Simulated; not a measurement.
# Resistivity from frozen vibrations: Ir(111) with 4 thermally displaced layers, 2x2, part 2 of 2

Wanted: the phonon-limited resistivity of Ir at 80 K by the Landauer route.

unnamed code; plane-wave DFT, PBE, PAW files; ballistic transport by layer matching (Landauer), zero bias; PAW set soft_1.

So far. Step 2 (With 4 displaced layers): Over the solved energies the transmission per spin lies between 5.69 and 5.98, out of 5.94 channels of the lead on average (up to 6.14).

## Step 3: With 8 displaced layers

System of this step: Ir(111) with 8 thermally displaced layers, 2x2. The cell holds 56 atoms: 56 Ir. Cell: a = 5.430 Å, b = 5.430 Å, c = 31.073 Å, α = 87.5°, β = 92.5°, γ = 120.0°. It derives from Ir. Regions: lead, 24 atoms (24 Ir); scattering region, 32 atoms (32 Ir). The structure is stacked along c, and the current runs across the ab planes.

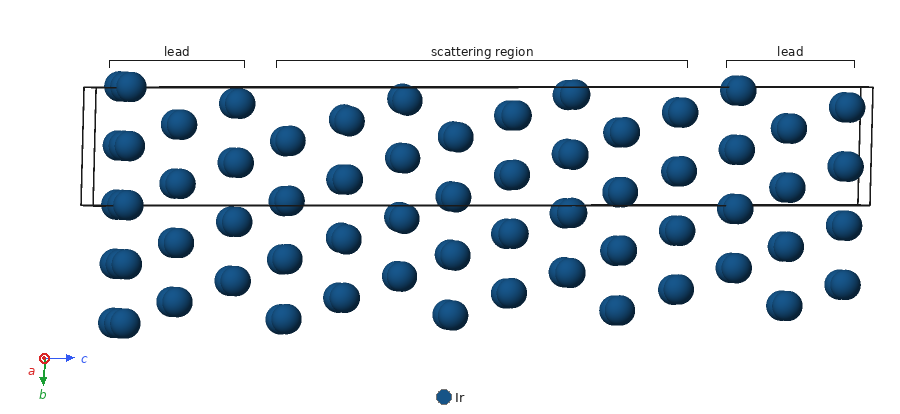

The cell of this step (iridium blue). 1×2×1 cells are drawn. Some periodic images of atoms are drawn too.

Contents of input.yaml:

```yaml
crystal:
  lattice:
    - [5.4297315514, 0.0, 0.0]
    - [-2.7148657757, 4.7022854592, 0.0]
    - [-1.3574328878, 0.7837142432, 31.0335007294]
  atoms:
    - { symbol: Ir, position: [0.005952381, 0.994047619, 0.0357142857] }
    - { symbol: Ir, position: [0.005952381, 0.494047619, 0.0357142857] }
    - { symbol: Ir, position: [0.505952381, 0.994047619, 0.0357142857] }
    - { symbol: Ir, position: [0.505952381, 0.494047619, 0.0357142857] }
    - { symbol: Ir, position: [0.1845238095, 0.3154761905, 0.1071428571] }
    - { symbol: Ir, position: [0.1845238095, 0.8154761905, 0.1071428571] }
    - { symbol: Ir, position: [0.6845238095, 0.3154761905, 0.1071428571] }
    - { symbol: Ir, position: [0.6845238095, 0.8154761905, 0.1071428571] }
    - { symbol: Ir, position: [0.3630952381, 0.1369047619, 0.1785714286] }
    - { symbol: Ir, position: [0.3630952381, 0.6369047619, 0.1785714286] }
    - { symbol: Ir, position: [0.8630952381, 0.1369047619, 0.1785714286] }
    - { symbol: Ir, position: [0.8630952381, 0.6369047619, 0.1785714286] }
    - { symbol: Ir, position: [0.0528339748, 0.9648831484, 0.2502715618] }
    - { symbol: Ir, position: [0.0364909028, 0.4582278574, 0.2504988341] }
    - { symbol: Ir, position: [0.5371164887, 0.9602603795, 0.2503266395] }
    - { symbol: Ir, position: [0.5416366837, 0.4524789358, 0.2494971936] }
    - { symbol: Ir, position: [0.2156297335, 0.2736752178, 0.3227502608] }
    - { symbol: Ir, position: [0.2188764755, 0.7814443918, 0.3212320905] }
    - { symbol: Ir, position: [0.7305060572, 0.2863031338, 0.3219098356] }
    - { symbol: Ir, position: [0.7108852842, 0.7799362382, 0.3219480825] }
    - { symbol: Ir, position: [0.4018511204, 0.0978610043, 0.3942416304] }
    - { symbol: Ir, position: [0.3915345652, 0.5977545796, 0.3935676571] }
    - { symbol: Ir, position: [0.9040673132, 0.1112083413, 0.3930003925] }
    - { symbol: Ir, position: [0.8949746545, 0.5994352318, 0.3920280162] }
    - { symbol: Ir, position: [0.073486298, 0.9257068782, 0.4647273234] }
    - { symbol: Ir, position: [0.0813250195, 0.4186208808, 0.4655692124] }
    - { symbol: Ir, position: [0.580025743, 0.9305693116, 0.4639568543] }
    - { symbol: Ir, position: [0.5749436931, 0.423741061, 0.4650694821] }
    - { symbol: Ir, position: [0.2550136125, 0.2412811259, 0.5346951362] }
    - { symbol: Ir, position: [0.2512513576, 0.7464431667, 0.5364663366] }
    - { symbol: Ir, position: [0.7526555143, 0.2385492521, 0.5363776822] }
    - { symbol: Ir, position: [0.7486822994, 0.7403930261, 0.5361861771] }
    - { symbol: Ir, position: [0.4256465692, 0.0674874457, 0.6067008871] }
    - { symbol: Ir, position: [0.4348341919, 0.5650709604, 0.6072964373] }
    - { symbol: Ir, position: [0.9358169986, 0.0614931045, 0.6082226154] }
    - { symbol: Ir, position: [0.9399403677, 0.569559877, 0.6080279996] }
    - { symbol: Ir, position: [0.1186417843, 0.8911281339, 0.6786288697] }
    - { symbol: Ir, position: [0.1064626797, 0.3863249831, 0.6779866993] }
    - { symbol: Ir, position: [0.6074923128, 0.888272873, 0.6781394062] }
    - { symbol: Ir, position: [0.6060415276, 0.3816402527, 0.67877539] }
    - { symbol: Ir, position: [0.2965385953, 0.2149670488, 0.7499894267] }
    - { symbol: Ir, position: [0.2998531331, 0.7152198479, 0.7508739737] }
    - { symbol: Ir, position: [0.7845179949, 0.2144520123, 0.7502580663] }
    - { symbol: Ir, position: [0.7944864109, 0.7101465167, 0.7502908448] }
    - { symbol: Ir, position: [0.4702380952, 0.0297619048, 0.8214285714] }
    - { symbol: Ir, position: [0.4702380952, 0.5297619048, 0.8214285714] }
    - { symbol: Ir, position: [0.9702380952, 0.0297619048, 0.8214285714] }
    - { symbol: Ir, position: [0.9702380952, 0.5297619048, 0.8214285714] }
    - { symbol: Ir, position: [0.1488095238, 0.8511904762, 0.8928571429] }
    - { symbol: Ir, position: [0.1488095238, 0.3511904762, 0.8928571429] }
    - { symbol: Ir, position: [0.6488095238, 0.8511904762, 0.8928571429] }
    - { symbol: Ir, position: [0.6488095238, 0.3511904762, 0.8928571429] }
    - { symbol: Ir, position: [0.3273809524, 0.1726190476, 0.9642857143] }
    - { symbol: Ir, position: [0.3273809524, 0.6726190476, 0.9642857143] }
    - { symbol: Ir, position: [0.8273809524, 0.1726190476, 0.9642857143] }
    - { symbol: Ir, position: [0.8273809524, 0.6726190476, 0.9642857143] }
kpoints:
  mp_grid: { grid: [5, 5, 1] }
hamiltonian:
  xc: pbe
  pseudopotentials: { kind: paw, paw: { folder: soft_1 } }
scf:
  occupations: { method: fermi_dirac, width: 0.1 }
output:
  transmission:
    leads: [[0, 4]]
    kmesh: [10, 10]
    e_range: [-0.05, 0.05]
    de: 0.05
  write_potential: true
  write_density: true
  volumetric_format: npy
```

The run is started by

```
> dft run input.yaml --threads 8 --pin off --max-ram 15360MiB --backend cpu --events-out ev --progress --plain --runs-dir out
```

Numbers of over 12 decimals in the logs are rounded to 6 here.

The program printed:

```text
[...]
Crystal: 56 atoms, lattice volume = 792.352 Å³
Basis set: ecut = 420 eV, 15385 PW (Γ)
Bands: 572, of which v1, the nominal top of the filled ones, is band 476 counted from 1 (475 counted from 0)
Symmetry: 1 space group operations
[...]
k-points: 13 of 25 (time reversal used)
[...]
SCF iter   1: F=—  HF=-668467.070823 eV  |F-HF|=—  |Δ(HF+E_count)|=         —  Δρ=4.95e-2  dr2=1.38e1  ethr=3.10e-3  ⟨swp⟩=5.0  Hψ=23957  notcnv=0  defer=29
[...]
SCF iter   8: F=-668462.751315 eV  HF=-668462.751315 eV  |F-HF|=2.75e-8  |Δ(HF+E_count)|=  6.98e-10  Δρ=1.02e-6  dr2=3.18e-8  ethr=1.05e-11  ⟨swp⟩=7.0  Hψ=18073  notcnv=0
SCF 1 converged in 8 iterations: F = -668462.751315 eV  dr2 = 3.18e-8
[...]
transmission: 297 of 2912 steps passed
transmission: 588 of 2912 steps passed
[...]
transmission: 2912 of 2912 steps passed
SCF converged after 8 iterations
Free energy (F): -668462.751315 eV
[...]
Internal energy: -668461.036343 eV  (E = F + TS)
E sigma→0 (E₀):  -668461.893829 eV
Entropy (-TS):   -1.714971 eV (-30.624 meV/atom)
Fermi energy:    25.824537 eV
[...]
--- Band table (eV; the first three rows and the last of 13) ---
  k-point 0: bands = [... 472 lower, 26.6768, 26.6940, 26.7008, 26.7010, 26.7053, 26.7072, 26.7095, 26.7110, ... 92 higher]
  k-point 1: bands = [... 472 lower, 26.1097, 26.1136, 26.1426, 26.1521, 26.1717, 26.1801, 26.1972, 26.2252, ... 92 higher]
  k-point 2: bands = [... 472 lower, 25.0948, 25.1262, 25.1918, 25.3058, 25.3543, 25.3824, 25.4532, 25.4757, ... 92 higher]
  k-point 12: bands = [... 472 lower, 25.7561, 25.7940, 25.8290, 25.8420, 25.8591, 25.8659, 25.8810, 25.8903, ... 92 higher]
--- Transmission ---
  basis      : 223 plane waves across, 56 finite elements along
  points     : 52, standing for a mesh of 10 x 10
[...]
channels       : 5.780000e0 a spin
[...]
junction   : crystal 0 to crystal 0, 0.70 to 29.51 Å
    transmission   : 5.512687e0 a spin
[...]
```

Run time: 16 min. Hardware: 8 threads of Arm Neoverse N1, shared host; peak memory 8.3 GiB; 1.5 h of CPU time.

Numbers from this step:

| Property | Result |
| --- | --- |
| free energy | -668462.7513 eV |
| energy at zero smearing | -668461.8938 eV |
| transmission per spin nearest the Fermi level | 5.513 |
| step of the lead's potential | 2.4 meV |

Per spin. Table of transmission, zone mean by energy, zero at the Fermi level:

| energy (eV) | transmission, zone mean |
| --- | --- |
| -0.0500 | 5.63 |
| 0.0000 | 5.51 |
| 0.0500 | 5.78 |

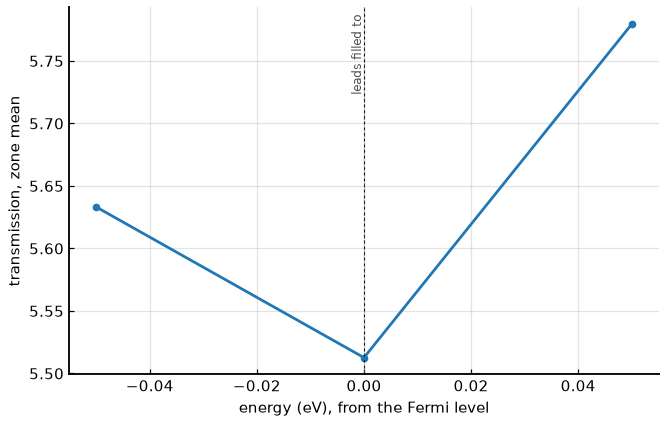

Transmission, zone mean against energy.

Over the solved energies the transmission per spin lies between 5.51 and 5.78, out of 5.94 channels of the lead on average (up to 6.14).

## Step 4: With 12 displaced layers

System of this step: Ir(111) with 12 thermally displaced layers, 2x2. The cell holds 72 atoms: 72 Ir. Its edges and angles: a = 5.430 Å, b = 5.430 Å, c = 39.900 Å, α = 90.0°, β = 90.0°, γ = 120.0°. It derives from Ir. Regions: lead, 24 atoms (24 Ir); scattering region, 48 atoms (48 Ir). The structure is stacked along c, and the current runs across the ab planes.

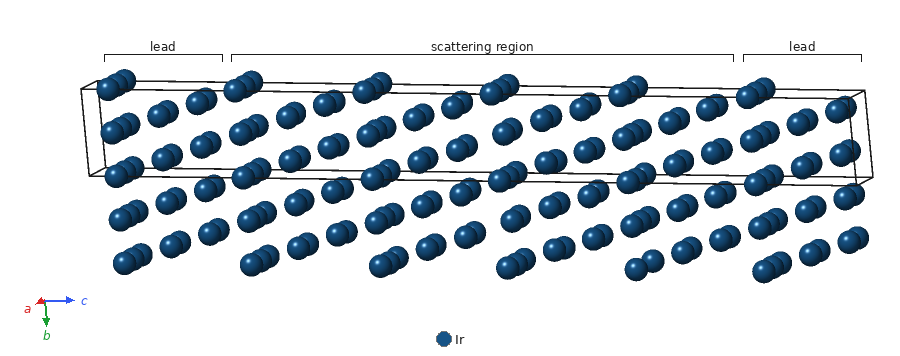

The cell of this step (iridium blue). 1×2×1 cells are drawn. Some periodic images of atoms are drawn too.

Contents of input.yaml:

```yaml
crystal:
  lattice:
    - [5.4297315514, 0.0, 0.0]
    - [-2.7148657757, 4.7022854592, 0.0]
    - [0.0, 0.0, 39.9002152235]
  atoms:
    - { symbol: Ir, position: [0.0, 0.0, 0.0277777778] }
    - { symbol: Ir, position: [0.0, 0.5, 0.0277777778] }
    - { symbol: Ir, position: [0.5, 0.0, 0.0277777778] }
    - { symbol: Ir, position: [0.5, 0.5, 0.0277777778] }
    - { symbol: Ir, position: [0.1666666667, 0.3333333333, 0.0833333333] }
    - { symbol: Ir, position: [0.1666666667, 0.8333333333, 0.0833333333] }
    - { symbol: Ir, position: [0.6666666667, 0.3333333333, 0.0833333333] }
    - { symbol: Ir, position: [0.6666666667, 0.8333333333, 0.0833333333] }
    - { symbol: Ir, position: [0.3333333333, 0.1666666667, 0.1388888889] }
    - { symbol: Ir, position: [0.3333333333, 0.6666666667, 0.1388888889] }
    - { symbol: Ir, position: [0.8333333333, 0.1666666667, 0.1388888889] }
    - { symbol: Ir, position: [0.8333333333, 0.6666666667, 0.1388888889] }
    - { symbol: Ir, position: [0.0004872658, 0.9982000961, 0.1933205624] }
    - { symbol: Ir, position: [0.9975116771, 0.4959693887, 0.1950828299] }
    - { symbol: Ir, position: [0.4989551945, 0.0004186181, 0.1939423204] }
    - { symbol: Ir, position: [0.4977534454, 0.4999421632, 0.1935665756] }
    - { symbol: Ir, position: [0.1677065744, 0.3328013947, 0.2492992299] }
    - { symbol: Ir, position: [0.1575375733, 0.8359062235, 0.2498241254] }
    - { symbol: Ir, position: [0.6637726948, 0.3321490484, 0.2510735522] }
    - { symbol: Ir, position: [0.666667573, 0.8337677177, 0.2491211278] }
    - { symbol: Ir, position: [0.3427882777, 0.1712677503, 0.3061861228] }
    - { symbol: Ir, position: [0.3358388289, 0.671263572, 0.3057747882] }
    - { symbol: Ir, position: [0.8356148028, 0.1659034387, 0.3046844757] }
    - { symbol: Ir, position: [0.8329498671, 0.6569630942, 0.305413751] }
    - { symbol: Ir, position: [0.9964968533, 0.9947701912, 0.3614734719] }
    - { symbol: Ir, position: [0.9980345479, 0.4978091618, 0.3614183418] }
    - { symbol: Ir, position: [0.5014129921, 0.006965555, 0.3613188239] }
    - { symbol: Ir, position: [0.4930648505, 0.4902497624, 0.3603382183] }
    - { symbol: Ir, position: [0.1712598923, 0.3330795605, 0.4164993374] }
    - { symbol: Ir, position: [0.1705871573, 0.8269010132, 0.4163205381] }
    - { symbol: Ir, position: [0.6660844186, 0.336273739, 0.4162745119] }
    - { symbol: Ir, position: [0.6599777812, 0.8252837166, 0.4170977181] }
    - { symbol: Ir, position: [0.3356399171, 0.1642776988, 0.4723187575] }
    - { symbol: Ir, position: [0.3265363232, 0.6643005847, 0.4730366025] }
    - { symbol: Ir, position: [0.8397158998, 0.1782528409, 0.4717569849] }
    - { symbol: Ir, position: [0.8353632935, 0.6656862302, 0.4725566252] }
    - { symbol: Ir, position: [0.998561513, 0.997185664, 0.5272650092] }
    - { symbol: Ir, position: [0.0131218766, 0.4996121245, 0.5265859148] }
    - { symbol: Ir, position: [0.4988832648, 0.0034002816, 0.5274822687] }
    - { symbol: Ir, position: [0.5084218742, 0.5050268978, 0.5276877444] }
    - { symbol: Ir, position: [0.1620963567, 0.3282943862, 0.5829196474] }
    - { symbol: Ir, position: [0.1632887441, 0.8393732251, 0.5842734505] }
    - { symbol: Ir, position: [0.6582482585, 0.3274073459, 0.5822881283] }
    - { symbol: Ir, position: [0.6546917037, 0.8177554558, 0.5826582371] }
    - { symbol: Ir, position: [0.3380990925, 0.1649331636, 0.6393939552] }
    - { symbol: Ir, position: [0.3356244975, 0.6754961856, 0.6390066283] }
    - { symbol: Ir, position: [0.8380743336, 0.1794667433, 0.6386971234] }
    - { symbol: Ir, position: [0.8285358299, 0.6676792192, 0.6388659371] }
    - { symbol: Ir, position: [0.0023201159, 0.995378125, 0.6949200387] }
    - { symbol: Ir, position: [0.0020293085, 0.4966516345, 0.694540923] }
    - { symbol: Ir, position: [0.5022740019, 0.0117639243, 0.6940282922] }
    - { symbol: Ir, position: [0.4953597753, 0.4946549601, 0.6942398839] }
    - { symbol: Ir, position: [0.1685663287, 0.3371836966, 0.7496391974] }
    - { symbol: Ir, position: [0.1623080938, 0.8262298222, 0.7495109985] }
    - { symbol: Ir, position: [0.681246004, 0.3385550334, 0.749538172] }
    - { symbol: Ir, position: [0.6584121322, 0.8284409115, 0.7499871805] }
    - { symbol: Ir, position: [0.3316177202, 0.1629337945, 0.8047951795] }
    - { symbol: Ir, position: [0.340643303, 0.6689318108, 0.8053341828] }
    - { symbol: Ir, position: [0.8310472371, 0.1640111399, 0.8038203287] }
    - { symbol: Ir, position: [0.8311513324, 0.6612980248, 0.8049629609] }
    - { symbol: Ir, position: [0.0, 0.0, 0.8611111111] }
    - { symbol: Ir, position: [0.0, 0.5, 0.8611111111] }
    - { symbol: Ir, position: [0.5, 0.0, 0.8611111111] }
    - { symbol: Ir, position: [0.5, 0.5, 0.8611111111] }
    - { symbol: Ir, position: [0.1666666667, 0.3333333333, 0.9166666667] }
    - { symbol: Ir, position: [0.1666666667, 0.8333333333, 0.9166666667] }
    - { symbol: Ir, position: [0.6666666667, 0.3333333333, 0.9166666667] }
    - { symbol: Ir, position: [0.6666666667, 0.8333333333, 0.9166666667] }
    - { symbol: Ir, position: [0.3333333333, 0.1666666667, 0.9722222222] }
    - { symbol: Ir, position: [0.3333333333, 0.6666666667, 0.9722222222] }
    - { symbol: Ir, position: [0.8333333333, 0.1666666667, 0.9722222222] }
    - { symbol: Ir, position: [0.8333333333, 0.6666666667, 0.9722222222] }
kpoints:
  mp_grid: { grid: [5, 5, 1] }
hamiltonian:
  xc: pbe
  pseudopotentials: { kind: paw, paw: { folder: soft_1 } }
scf:
  occupations: { method: fermi_dirac, width: 0.1 }
output:
  transmission:
    leads: [[0, 4]]
    kmesh: [10, 10]
    e_range: [-0.05, 0.05]
    de: 0.05
  write_potential: true
  write_density: true
  volumetric_format: npy
```

The program printed:

```text
[...]
Crystal: 72 atoms, lattice volume = 1018.738 Å³
Basis set: ecut = 420 eV, 19879 PW (Γ)
Bands: 735, of which v1, the nominal top of the filled ones, is band 612 counted from 1 (611 counted from 0)
Symmetry: 1 space group operations
[...]
k-points: 13 of 25 (time reversal used)
[...]
SCF iter   1: F=—  HF=-859457.488446 eV  |F-HF|=—  |Δ(HF+E_count)|=         —  Δρ=4.94e-2  dr2=1.77e1  ethr=3.10e-3  ⟨swp⟩=5.0  Hψ=30462  notcnv=0  defer=77
[...]
SCF iter   8: F=-859451.956617 eV  HF=-859451.956617 eV  |F-HF|=4.12e-8  |Δ(HF+E_count)|=   1.44e-8  Δρ=1.45e-6  dr2=5.16e-8  ethr=8.17e-12  ⟨swp⟩=6.3  Hψ=25162  notcnv=0
SCF 1 converged in 8 iterations: F = -859451.956617 eV  dr2 = 5.16e-8
[...]
transmission: 384 of 3796 steps passed
transmission: 768 of 3796 steps passed
[...]
transmission: 3796 of 3796 steps passed
SCF converged after 8 iterations
Free energy (F): -859451.956617 eV
[...]
Internal energy: -859449.770404 eV  (E = F + TS)
E sigma→0 (E₀):  -859450.863511 eV
Entropy (-TS):   -2.186212 eV (-30.364 meV/atom)
Fermi energy:    25.830844 eV
[...]
--- Band table (eV; the first three rows and the last of 13) ---
  k-point 0: bands = [... 608 lower, 26.6897, 26.6931, 26.6963, 26.6987, 26.7022, 26.7041, 26.7063, 26.7070, ... 119 higher]
  k-point 1: bands = [... 608 lower, 26.1341, 26.1507, 26.1592, 26.1631, 26.1772, 26.1836, 26.1951, 26.1978, ... 119 higher]
  k-point 2: bands = [... 608 lower, 25.1756, 25.2026, 25.2278, 25.2754, 25.2895, 25.3373, 25.3687, 25.3979, ... 119 higher]
  k-point 12: bands = [... 608 lower, 25.8224, 25.8298, 25.8434, 25.8573, 25.8602, 25.8727, 25.8787, 25.8910, ... 119 higher]
--- Transmission ---
  basis      : 223 plane waves across, 73 finite elements along
  points     : 52, standing for a mesh of 10 x 10
[...]
channels       : 6.020000e0 a spin
[...]
junction   : crystal 0 to crystal 0, 0.70 to 38.38 Å
    transmission   : 5.364446e0 a spin
[...]
```

It took 27 min on 8 threads; peak memory 7.6 GiB.

Numbers from this step:

- free energy: -859451.9566 eV
- energy at zero smearing: -859450.8635 eV
- Fermi energy: 25.83 eV
- transmission per spin nearest the Fermi level: 5.364
- open channels per spin nearest the Fermi level: 6.02
- step of the lead's potential: 5.5 meV

Per spin. Transmission, zone mean against energy, zero at the Fermi level:

| energy (eV) | transmission, zone mean |
| --- | --- |
| -0.0500 | 5.47 |
| 0.0000 | 5.36 |
| 0.0500 | 5.60 |

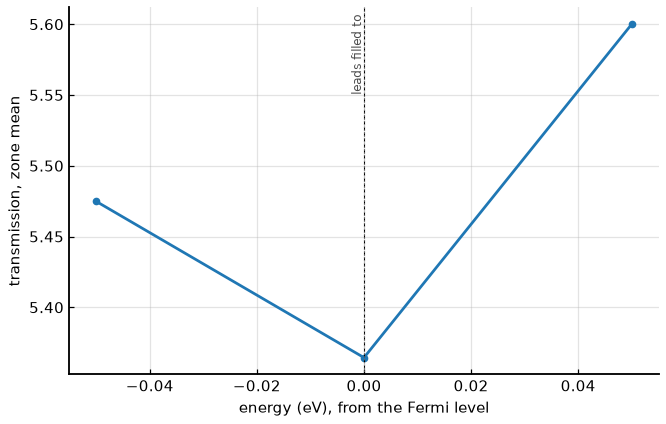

Transmission, zone mean, plotted against energy.

Over the solved energies the transmission per spin lies between 5.36 and 5.60, out of 6.06 channels of the lead on average (up to 6.26).

## Step 5: The fit

This step: plane-wave DFT, PBE, PAW files; ballistic transport by layer matching (Landauer), zero bias; resistivity from the slope of the area resistance; PAW set soft_1.

Numbers from this step:

```yaml
resistivity: 2.608 µΩ cm
intercept: -0.01350 fΩ m²
scatter_about_the_fit: 0.002419 fΩ m²
```

Resistance, by row:

| run | length (Å) | T | channels N | RA (fΩ m²) |
| --- | --- | --- | --- | --- |
| n4 | 8.867 | 5.821 | 5.94 | 0.01133 |
| n8 | 17.73 | 5.642 | 5.94 | 0.02932 |
| n12 | 26.6 | 5.48 | 6.06 | 0.05758 |

Area resistance against length of the displaced region:

| length of the displaced region (Å) | area resistance (fΩ m²) |
| --- | --- |
| 8.87 | 0.0113 |
| 17.73 | 0.0293 |
| 26.60 | 0.0576 |

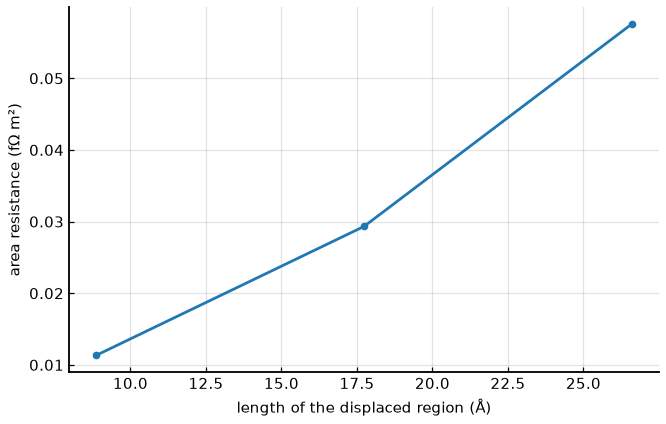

Area resistance, plotted against length of the displaced region.

The area resistance goes from 0.011 to 0.058 fΩ m² between 8.9 and 26.6 Å, a slope of 2.6 µΩ cm.

By hand from the end points: (0.05758 − 0.01133) fΩ m² / (26.60 − 8.87) Å = 2.6 µΩ cm, since 1 fΩ m² per Å is 1000 µΩ cm.

## Step 6: Summary of results

| Property | Result |
| --- | --- |
| resistivity from the slope | 2.61 µΩ cm |
| area resistance over 8.87 Å | 0.0113 fΩ m² |
| area resistance over 17.7 Å | 0.0293 fΩ m² |
| area resistance over 26.6 Å | 0.0576 fΩ m² |

The slope gives 2.6 µΩ cm. The points scatter by 0.0024 fΩ m² about the line, with one random draw a length in a 2x2 cell, so the slope is a rough value. The mean square of the displacements drawn is 0.78, 0.99 and 1.2 of the nominal one at the three lengths; with each resistance scaled back by that, the slope is 1.9 µΩ cm, the value used below. The lead's own channel count moves between the runs (5.94, 5.94 and 6.06), which shifts RA and the slope too. Read with a model of isotropic scattering on a spherical Fermi surface and the lead's 1.8×10¹⁵ S/m², this slope means a mean free path near 257 Å; over these lengths the model's slope is 1.20 times its bulk resistivity, which would be 1.6 µΩ cm. This far under the Debye temperature the model doesn't describe a real metal: frozen displacements count zero-point motion as scattering and turn electrons through all angles, while in the metal the short-wave phonons freeze out. Spin-orbit coupling is left out, which matters for Ir.

[Logs are printed without paths, hosts, clocks, repeated set-up lines and the standing remarks that a program may print on its own settings, such as how far it seeks lower states.]

[Hosts, paths, dates, database ids (printed as entryN), source tags and the programs' standing remarks are cut or masked in the printed files.]
